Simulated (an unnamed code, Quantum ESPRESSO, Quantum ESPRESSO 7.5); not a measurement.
# Complex bands of CsCl, caesium chloride type, lattice constant set to 4.137 Å

Wanted: the complex band structure of CsCl, caesium chloride type, lattice constant set to 4.137 Å, as for a tunnel barrier.

Calculated with Quantum ESPRESSO 7.5; plane-wave DFT, LDA, GBRV ultrasoft pseudopotentials (cross-check by the unnamed code with PAW datasets).

The structure was built from a prototype and need not be the compound's stable phase.

## Step 1: Starting point

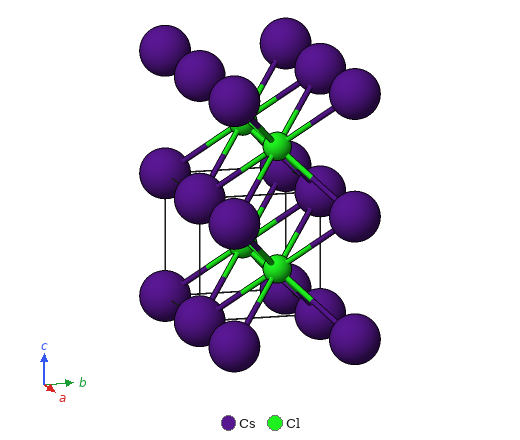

The cell as given, from the side, with the c axis up (caesium purple, chlorine green). 2×1×2 cells are drawn. Some periodic images of atoms are drawn too.

## Step 2: SCF with pw.x

pwcond needs a cell whose third axis lies along the current and stands perpendicular to the other two.

File scf.in:

```
&control
  prefix = 'scf'
  outdir = './out'
  pseudo_dir = './pseudo'
  calculation = 'scf'
  tprnfor = .true.
/
&system
  ibrav = 0
  nat = 2
  ntyp = 2
  ecutwfc = 40
  ecutrho = 200
  occupations = 'fixed'
  nbnd = 12
/
&electrons
  conv_thr = 1e-09
  mixing_beta = 0.6
  electron_maxstep = 120
/
ATOMIC_SPECIES
  Cs  132.9055  cs_lda_v1.uspp.F.UPF
  Cl  35.4500  cl_lda_v1.4.uspp.F.UPF
CELL_PARAMETERS angstrom
  4.13700000000000 0.00000000000000 0.00000000000000
  0.00000000000000 4.13700000000000 0.00000000000000
  0.00000000000000 0.00000000000000 4.13700000000000
ATOMIC_POSITIONS crystal
  Cs  0.000000000000 0.000000000000 0.000000000000
  Cl  0.500000000000 0.500000000000 0.500000000000
K_POINTS automatic
  6 6 6 0 0 0
```

Started as:

```console
> OMP_NUM_THREADS=1 mpirun -n 2 pw.x -nk 2 -in scf.in > scf.out
```

What it wrote:

```text
Program PWSCF v.7.5 starts
[citation notice left out]

     Parallel version (MPI & OpenMP), running on       2 processor cores
     Number of MPI processes:                 2
     Threads/MPI process:                     1

     MPI processes distributed on     1 nodes
[...]
Current dimensions of program PWSCF are:
     Max number of different atomic species (ntypx) = 10
     Max number of k-points (npk) =  40000
     Max angular momentum in pseudopotentials (lmaxx) =  4
     Message from routine setup:
     using ibrav=0 with symmetry is DISCOURAGED, use correct ibrav instead

     K-points division:     npool     =       2
     Subspace diagonalization in iterative solution of the eigenvalue problem:
     a serial algorithm will be used

     G-vector sticks info
     --------------------
     sticks:   dense  smooth     PW     G-vecs:    dense   smooth      PW
     Sum         973     777    241                22887    16279    2801

     Using Slab Decomposition

     bravais-lattice index     =            0
     lattice parameter (alat)  =       7.8178  a.u.
     unit-cell volume          =     477.8077 (a.u.)^3
     number of atoms/cell      =            2
     number of atomic types    =            2
     number of electrons       =        16.00
     number of Kohn-Sham states=           12
     kinetic-energy cutoff     =      40.0000  Ry
     charge density cutoff     =     200.0000  Ry
     scf convergence threshold =      1.0E-09
     mixing beta               =       0.6000
     number of iterations used =            8  plain     mixing
     Exchange-correlation=  SLA  PZ   NOGX NOGC
                           (   1   1   0   0   0   0   0)

     celldm(1)=   7.817797  celldm(2)=   0.000000  celldm(3)=   0.000000
     celldm(4)=   0.000000  celldm(5)=   0.000000  celldm(6)=   0.000000

     crystal axes: (cart. coord. in units of alat)
               a(1) = (   1.000000   0.000000   0.000000 )
               a(2) = (   0.000000   1.000000   0.000000 )
               a(3) = (   0.000000   0.000000   1.000000 )

     reciprocal axes: (cart. coord. in units 2 pi/alat)
               b(1) = (  1.000000  0.000000  0.000000 )
               b(2) = (  0.000000  1.000000  0.000000 )
               b(3) = (  0.000000  0.000000  1.000000 )

     PseudoPot. # 1 for Cs read from file:
     ./pseudo/cs_lda_v1.uspp.F.UPF
     Pseudo is Ultrasoft + core correction, Zval =  9.0
     Generated by new atomic code, or converted to UPF format
     Using radial grid of  905 points,  6 beta functions with:
                l(1) =   0
                l(2) =   0
                l(3) =   1
                l(4) =   1
                l(5) =   2
                l(6) =   2
     Q(r) pseudized with  6 coefficients,  rinner =    1.500   1.500   1.500
                                                       1.500   1.500

     PseudoPot. # 2 for Cl read from file:
     ./pseudo/cl_lda_v1.4.uspp.F.UPF
     Pseudo is Ultrasoft + core correction, Zval =  7.0
     Generated by new atomic code, or converted to UPF format
     Using radial grid of  909 points,  6 beta functions with:
                l(1) =   0
                l(2) =   0
                l(3) =   1
                l(4) =   1
                l(5) =   2
                l(6) =   2
     Q(r) pseudized with  8 coefficients,  rinner =    1.300   1.300   1.300
                                                       1.300   1.300

     atomic species   valence    mass     pseudopotential
     Cs                9.00   132.90550     Cs( 1.00)
     Cl                7.00    35.45000     Cl( 1.00)

     48 Sym. Ops., with inversion, found

   Cartesian axes

     site n.     atom                  positions (alat units)
         1        Cs     tau(   1) = (   0.0000000   0.0000000   0.0000000  )
         2        Cl     tau(   2) = (   0.5000000   0.5000000   0.5000000  )

     number of k points=    20
                       cart. coord. in units 2pi/alat
        k(    1) = (   0.0000000   0.0000000   0.0000000), wk =   0.0092593
        k(    2) = (   0.0000000   0.0000000   0.1666667), wk =   0.0555556
        k(    3) = (   0.0000000   0.0000000   0.3333333), wk =   0.0555556
        k(    4) = (   0.0000000   0.0000000  -0.5000000), wk =   0.0277778
        k(    5) = (   0.0000000   0.1666667   0.1666667), wk =   0.1111111
        k(    6) = (   0.0000000   0.1666667   0.3333333), wk =   0.2222222
        k(    7) = (   0.0000000   0.1666667  -0.5000000), wk =   0.1111111
        k(    8) = (   0.0000000   0.3333333   0.3333333), wk =   0.1111111
        k(    9) = (   0.0000000   0.3333333  -0.5000000), wk =   0.1111111
        k(   10) = (   0.0000000  -0.5000000  -0.5000000), wk =   0.0277778
[...]
k(   20) = (  -0.5000000  -0.5000000  -0.5000000), wk =   0.0092593

     Dense  grid:    22887 G-vectors     FFT dimensions: (  36,  36,  36)

     Smooth grid:    16279 G-vectors     FFT dimensions: (  32,  32,  32)

     Estimated max dynamical RAM per process >      53.70 MB

     Estimated total dynamical RAM >     101.82 MB

     Check: negative core charge=   -0.000001

     Initial potential from superposition of free atoms

     starting charge      15.9682, renormalised to      16.0000

     negative rho (up, down):  1.501E-02 0.000E+00
     Starting wfcs are   17 randomized atomic wfcs

     total cpu time spent up to now is        1.2 secs

     per-process dynamical memory:    50.0 Mb

     Self-consistent Calculation

     iteration #  1     ecut=    40.00 Ry     beta= 0.60
     Davidson diagonalization with overlap
     ethr =  1.00E-02,  avg # of iterations =  3.5

     Threshold (ethr) on eigenvalues was too large:
     Diagonalizing with lowered threshold

     Davidson diagonalization with overlap
     ethr =  4.60E-04,  avg # of iterations =  2.1

     negative rho (up, down):  1.534E-02 0.000E+00

     total cpu time spent up to now is        1.9 secs

     total energy              =     -96.58729352 Ry
     estimated scf accuracy    <       0.07089095 Ry

     iteration #  2     ecut=    40.00 Ry     beta= 0.60
[...]
negative rho (up, down):  1.481E-02 0.000E+00

[...]
total energy              =     -96.60828580 Ry
     estimated scf accuracy    <       0.01403535 Ry

     iteration #  3     ecut=    40.00 Ry     beta= 0.60
[...]
negative rho (up, down):  1.459E-02 0.000E+00

[...]
total energy              =     -96.61072212 Ry
     estimated scf accuracy    <       0.00048609 Ry

     iteration #  4     ecut=    40.00 Ry     beta= 0.60
[...]
negative rho (up, down):  1.461E-02 0.000E+00

[...]
total energy              =     -96.61075499 Ry
     estimated scf accuracy    <       0.00000723 Ry

     iteration #  5     ecut=    40.00 Ry     beta= 0.60
[...]
negative rho (up, down):  1.462E-02 0.000E+00

[...]
total energy              =     -96.61075930 Ry
     estimated scf accuracy    <       0.00000025 Ry

     iteration #  6     ecut=    40.00 Ry     beta= 0.60
[...]
negative rho (up, down):  1.461E-02 0.000E+00

[...]
total energy              =     -96.61075958 Ry
     estimated scf accuracy    <       0.00000005 Ry

     iteration #  7     ecut=    40.00 Ry     beta= 0.60
[...]
negative rho (up, down):  1.461E-02 0.000E+00

[...]
End of self-consistent calculation

          k = 0.0000 0.0000 0.0000 (  2007 PWs)   bands (ev):

   -16.7310  -9.4202  -3.1559  -3.1559  -3.1559   2.6690   2.6690   2.6690
     7.4687   7.8229   7.8229  12.5867

          k = 0.0000 0.0000 0.1667 (  2024 PWs)   bands (ev):

   -16.7112  -9.4297  -3.3083  -3.1206  -3.1206   2.2997   2.6126   2.6126
     8.0067   8.1085   8.4723  12.3320

          k = 0.0000 0.0000 0.3333 (  2040 PWs)   bands (ev):

   -16.6708  -9.4516  -3.5795  -3.0478  -3.0478   1.7033   2.4946   2.4946
     8.4929   9.3015  10.1014  12.0637

          k = 0.0000 0.0000-0.5000 (  2040 PWs)   bands (ev):

   -16.6504  -9.4642  -3.7007  -3.0102  -3.0102   1.4486   2.4331   2.4331
     8.8663   9.9679  11.1405  12.0244

          k = 0.0000 0.1667 0.1667 (  2031 PWs)   bands (ev):

   -16.6920  -9.4289  -3.3728  -3.2232  -3.0884   2.1465   2.5242   2.5811
     8.3301   8.5988   8.8536  11.8707

          k = 0.0000 0.1667 0.3333 (  2045 PWs)   bands (ev):

   -16.6531  -9.4297  -3.6315  -3.2670  -3.0221   1.8162   2.4193   2.5125
     8.7556   9.3751  10.1397  11.6227

[...]
highest occupied, lowest unoccupied level (ev):     2.6690    7.4687

!    total energy              =     -96.61075959 Ry
     estimated scf accuracy    <          1.1E-10 Ry

     The total energy is the sum of the following terms:
     one-electron contribution =      -6.92517142 Ry
     hartree contribution      =      10.04338735 Ry
     xc contribution           =     -39.62347443 Ry
     ewald contribution        =     -60.10550109 Ry

     convergence has been achieved in   7 iterations

     negative rho (up, down):  1.461E-02 0.000E+00

     Forces acting on atoms (cartesian axes, Ry/au):

     atom    1 type  1   force =     0.00000000    0.00000000    0.00000000
     atom    2 type  2   force =     0.00000000    0.00000000    0.00000000

     Total force =     0.000000     Total SCF correction =     0.000000

[...]
=------------------------------------------------------------------------------=
   JOB DONE.
=------------------------------------------------------------------------------=
```

It took 5.1 s on 2 MPI ranks of Intel Xeon Platinum 8375C at 2.90GHz (Ice Lake), shared host; peak memory 0.21 GiB.

Numbers from this step:

```
free energy                          : -1314.4563 eV
valence top, on the run's zero       : 2.669 eV
conduction bottom, on the run's zero : 7.469 eV
gap by band count                    : 4.800 eV
```

The program's own clock; routines nest. Time by routine:

| routine | wall time (s) | calls |
| --- | --- | --- |
| PWSCF | 4.25 | 1 |
| electrons | 2.89 | 1 |
| c_bands | 1.74 | 8 |
| cegterg | 1.34 | 80 |
| h_psi | 1.12 | 355 |
| init_run | 1.06 | 1 |
| vloc_psi | 0.92 | 355 |
| fftw | 0.85 | 6348 |
| sum_band | 0.71 | 8 |
| hinit0 | 0.49 | 1 |
| newd | 0.47 | 8 |
| fft | 0.28 | 51 |
| wfcinit | 0.25 | 1 |
| potinit | 0.21 | 1 |

The run needed 7 iterations to bring the estimated error under 1e-09 Ry.

(Part 1 of 4 ends here.)

[Logs are printed without paths, hosts, clocks, repeated set-up lines and the standing remarks that a program may print on its own settings, such as how far it seeks lower states.]

[Hosts, paths, dates, database ids (printed as entryN), source tags and the programs' standing remarks are cut or masked in the printed files.]

[Maps of the electrostatic potential energy from the unnamed code leave out the sawtooth potential of an applied field or a dipole correction, so their vacuum need not be flat; planar profiles and work functions include it.]
